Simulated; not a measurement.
**CH4Cl2Si (SMILES ClC[SiH2]Cl): density, localisation and related maps**

```yaml
atoms:
  - { symbol: C, position_ang: [0.6549, 0.7448, -0.4176] }
  - { symbol: Cl, position_ang: [-0.2838, 0.5581, -1.9566] }
  - { symbol: Cl, position_ang: [3.5234, 0.4062, 0.9901] }
  - { symbol: Si, position_ang: [2.4263, 0.1978, -0.7699] }
  - { symbol: H, position_ang: [0.1741, 0.1270, 0.3540] }
  - { symbol: H, position_ang: [0.5983, 1.7977, -0.1074] }
  - { symbol: H, position_ang: [3.0227, 1.0654, -1.8145] }
  - { symbol: H, position_ang: [2.4410, -1.2274, -1.1804] }
```

Geometry: B3LYP-D3(BJ)/def2-SVP.

The calculation used an electronic-structure code, isolated molecule in a Gaussian basis; Kohn-Sham density functional theory, functional PBE0.

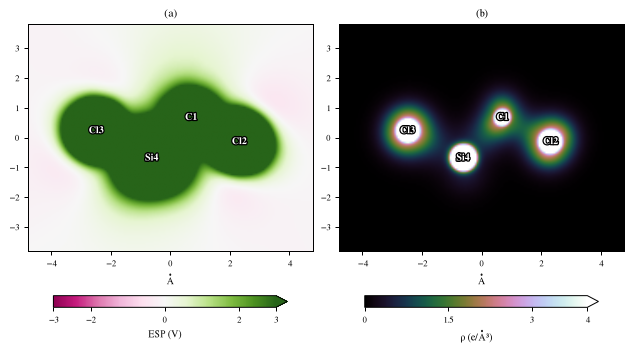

Figure 1. (a) electrostatic potential; (b) total electron density on the plane of atoms C1, Si4 and Cl3.

### Read the bonding off the picture.

The section cuts through C, Cl and Si sites. C–Cl (1.81 Å): the density is about 1.2 e/Å³ at the midpoint. C–Si (1.89 Å): ρ is about 0.97 e/Å³ halfway. Si–Cl (2.08 Å): the density is about 0.86 e/Å³ at the midpoint. In this plane, outside the dense part of the molecule, the potential is most negative (−0.4 V) near Cl2.

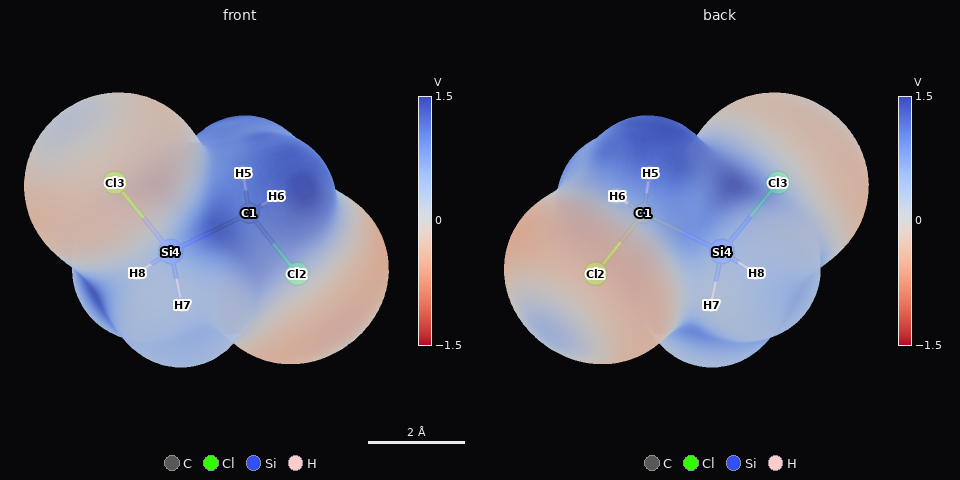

Figure 2. The electrostatic potential painted on the density surface at 0.002 e/bohr³, seen from the front and from behind; red is negative and blue positive.

### Where is the surface potential most negative and most positive?

The most negative region (about −0.4 V) lies over Cl2, the most positive (about +1.5 V) over H5 and H6. Cl2 shows a σ-hole: about +0.5 V at the tip opposite its bond, against about −0.3 V on its flanks. Cl3 shows a σ-hole: about +0.2 V at the tip opposite its bond, against about −0.2 V on its flanks.

### What dipole moment does the calculation give?

Its dipole moment is 0.46 D.

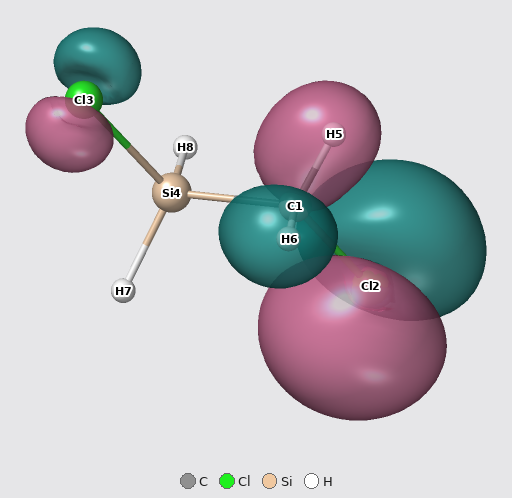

Figure 3. The HOMO−1 at ±0.08 Å⁻³ᐟ² (teal and pink are the two phases), seen at an oblique angle.

### Describe this orbital and give its energy.

It lies mainly on Cl2 (about 80 %) and C1 (about 10 %); largely a lone pair of Cl2. Its energy is −8.90 eV.

Time and hardware: the run behind this (8 atoms in its input) took 29 s of wall time on one thread of AMD EPYC (Zen 3). Launch command: `dft run input.yaml --threads 1 --pin off --max-ram 2610MiB --events-out events.jsonl --progress --plain --runs-dir runs`. The host was shared with other jobs. The program was a development build.
